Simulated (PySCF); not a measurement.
## Electronic structure of C7H12N (doublet) in real space

The calculation's input:

```
{"job": {"kind": "epr", "basis": "pcH-1"}, "charge": 0, "multiplicity": 2}
C      2.131858     0.171641    -0.201533
C      0.842339     0.179155     0.654960
C      0.433816    -1.237133     0.943616
C     -0.708513    -1.776053     0.551235
C     -1.755821    -1.032692    -0.218412
C     -1.143847     0.174191    -0.942931
C     -0.268022     0.920693    -0.003678
N     -0.149418     2.314071    -0.129678
H      2.433891     1.191694    -0.424575
H      2.938442    -0.331594     0.327667
H      1.950776    -0.350682    -1.137416
H      1.096560     0.669707     1.607096
H      1.154372    -1.824826     1.496759
H     -0.938338    -2.804816     0.795801
H     -2.529174    -0.691670     0.478264
H     -2.236602    -1.701792    -0.936735
H     -1.930398     0.824200    -1.333663
H     -0.573118    -0.204461    -1.804795
H      0.255708     2.755552     0.686523
H     -1.009659     2.765495    -0.411541
```

Command:

```sh
OMP_NUM_THREADS=1 python probes_run.py task.json out
```

Geometry: GFN2-xTB.

Theory: PySCF 2.14.0, density-fitted response routines, UKS B3LYP, pcH-1 on C H N, non-relativistic, mean-field spin-orbit, GIAO.

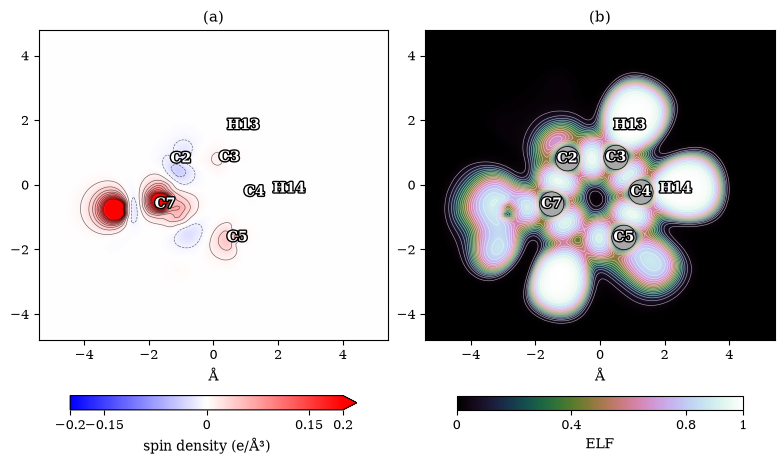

Figure 1. (a) spin density (α minus β); (b) electron localisation function on the plane of atoms C3, C4 and C5. Grey discs cover the atomic cores in the ELF map.

Question: What does the map show?

Answer:
- Atoms in the plane: C and H.
- C–C (1.32 Å): the ELF peaks at about 0.90 between the atoms (a short, multiple covalent bond).
- C–C (1.50 Å): the ELF peaks at about 0.95 between the atoms; a covalent bond.
- C–H (1.08 Å): the ELF climbs to about 1 towards the hydrogen, as it does in any bond to H; a covalent bond by its length.
- The ELF also peaks beside N8, away from the bonds: non-bonding electrons, paired or unpaired.
- The unpaired spin (1 electron) lies mostly on C7 (about 0.5) and N8 (about 0.2), in electrons by Hirshfeld's partition.

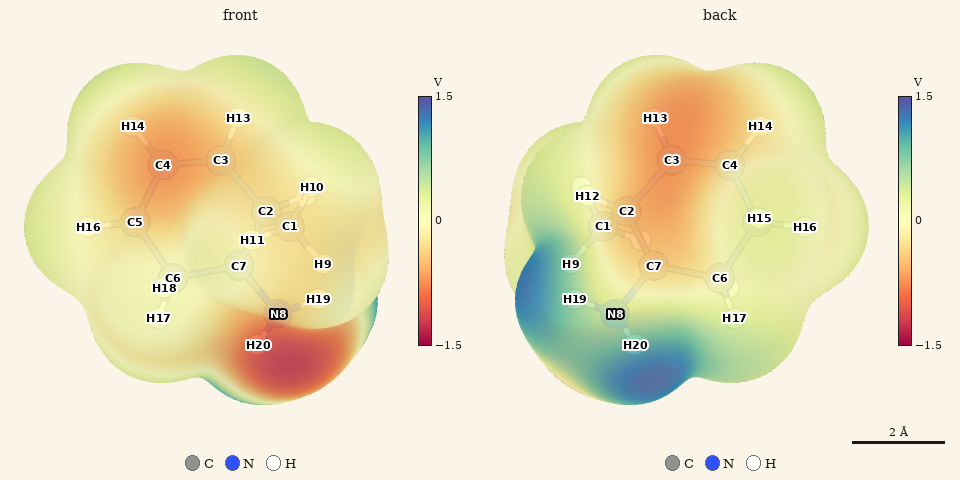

Figure 2. The molecular electrostatic potential painted on the density surface at 0.001 e/bohr³, seen from the front and from behind; red is negative and blue positive.

Question: Which sites attract a positive test charge, and which a negative one?

Answer: A positive charge is drawn to the negative regions and a negative charge to the positive ones. The most negative region (about −1.2 V) lies over N8, the most positive (about +1.3 V) over H19 and H20. N8 is a likely acceptor of a hydrogen bond.

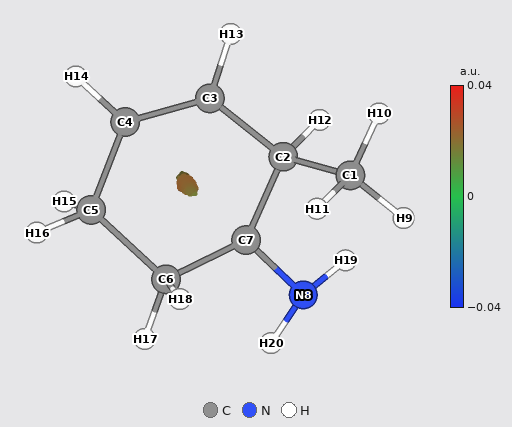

Figure 3. Non-covalent interaction (NCI) plot: the surface where the reduced density gradient is 0.4, for densities under 0.05 a.u., coloured by sign(λ₂)ρ; seen at an oblique angle.

Question: What holds or crowds the atoms apart from the covalent bonds?

Answer: Inside the ring or cage of C2, C3, C4, C5, C6 and C7: steric crowding (red).

Run time: the PySCF run behind this (20 atoms in its input) took 91 s of wall time on one thread of Intel Xeon Platinum 8488C, with a peak memory of 0.99 GiB. The host was shared with other jobs, which can slow a run.
